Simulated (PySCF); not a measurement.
# Frequency calculation of ZrI$_{3}$

The run: frequency calculation of ZrI$_{3}$, multiplicity 2. Method and program: UKS-based PBE0, Zr def2-TZVP with ECP28, I def2-TZVP with ECP28; non-relativistic Hamiltonian with a scalar-relativistic core potential; density fitting (PySCF 2.14.0).

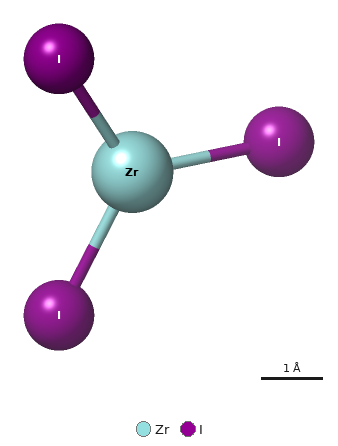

The structure (ball-and-stick view, seen at an oblique angle). Sticks mark near contacts.

**The input**
```python
from pyscf import gto, scf, dft
mol = gto.M(atom='''
Zr    -0.000000     0.000000    -0.000000
I      0.000000     0.000000     2.687366
I      2.327327     0.000000    -1.343683
I     -2.327327     0.000000    -1.343683''',
    basis={'Zr': 'def2-TZVP', 'I': 'def2-TZVP'},
    ecp={'Zr': 'def2-TZVP', 'I': 'def2-TZVP'},
    charge=0, spin=1)
mf = dft.UKS(mol, xc='PBE0')
mf.grids.atom_grid = (75, 302)
aux = {'Zr': 'def2-universal-JKFIT', 'I': 'def2-universal-JKFIT'}
mf = mf.density_fit(auxbasis=aux)
mf.conv_tol = 1e-09
mf.diis_space = 10
mf.max_cycle = 60
mf.verbose = 4
mf.kernel()
```

The script is an equivalent of the set-up of the self-consistent field. The run itself was carried out by a driver, which started from the orbitals of the step before it where there was one and computed the further properties.

Hardware: 4 threads of AMD EPYC (Zen 3), 16 GiB of memory available, shared host.

Launched with:
```bash
OMP_NUM_THREADS=4 python axn.py task.json out
```

**The program's output**
```
init E= -940.394587539275
  alpha nocc = 44  HOMO = -0.22868310303412  LUMO = -0.0917980193665075
  beta  nocc = 43  HOMO = -0.291553504238705  LUMO = -0.0918124500291728
  HOMO = -0.228683103034  LUMO = -0.0918124500292  gap/eV = 3.72444
cycle= 1 E= -940.394587539263  delta_E= 1.21e-11  |g|= 4.59e-06  |ddm|= 6.01e-06
  alpha nocc = 44  HOMO = -0.228685566649147  LUMO = -0.0918003281132943
  beta  nocc = 43  HOMO = -0.291553635144533  LUMO = -0.0918147559041808
  HOMO = -0.228685566649  LUMO = -0.0918147559042  gap/eV = 3.72444
Extra cycle  E= -940.394587539193  delta_E= 6.96e-11  |g|= 1.22e-05  |ddm|= 1.56e-05
converged SCF energy = -940.394587539193  <S^2> = 0.75614936  2S+1 = 2.0061399
```

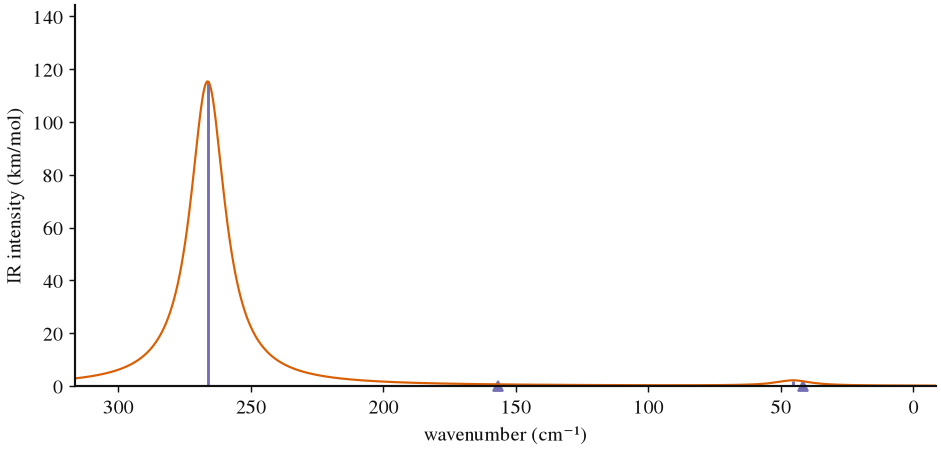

Harmonic infrared spectrum, unscaled: sticks (degenerate modes added up, dark ones marked on the axis) with a Lorentzian envelope of 16 cm⁻¹ full width, scaled to the tallest stick. 6 modes from 41 to 266 cm⁻¹, none imaginary. The strongest line is at 266 cm⁻¹ (115 km/mol). All modes, in cm⁻¹ (km/mol): 41 (0.0), 41 (0.0), 45 (2.0), 157 (0.0), 266 (58), 266 (58).

**Results in brief**

| quantity | value |
| --- | --- |
| outcome | converged |
| total energy | −940.394588 hartree |
| ⟨S²⟩ | 0.756 |
| zero-point energy | 0.001862 hartree |
| dipole moment | 0.00 D |
| wavenumbers, lowest and highest | 41 and 266 cm⁻¹ |
| wall time | 2.8 min (CPU time 10 min) |
| peak memory | 2.1 GiB |
